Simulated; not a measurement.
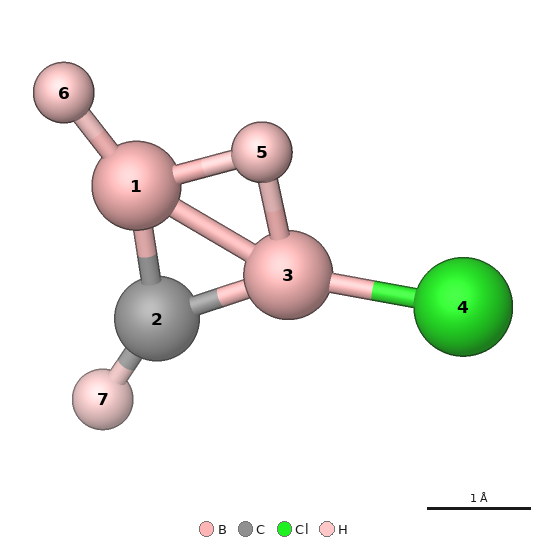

Orthographic view. Atoms fade into the background with distance from the viewer. The geometry was computed by an optimisation with PBE0-D4/def2-TZVP. No frequency run is at hand to confirm it as a minimum.

Write a Z-matrix (Å, degrees) in the order of the atom numbers, with these reference atoms: 2 to 1; 3 to 2, 1; 4 to 3, 2, 1; 5 to 1, 2, 3; 6 to 1, 5, 3; 7 to 2, 3, 5.

```
B  
C    1   1.437
B    2   1.429   1    73.5
Cl   3   1.740   2   149.4   1   180.0
H    1   1.330   2   103.1   3     0.0
H    1   1.186   5   106.1   3   180.0
H    2   1.073   3   144.7   5   180.0
```

Timing: the PBE0-D4/def2-TZVP run behind this (7 atoms in its input) took 13 s of wall time on 2 threads of Intel Xeon Platinum 8488C. The host was shared, and the program was a development build.
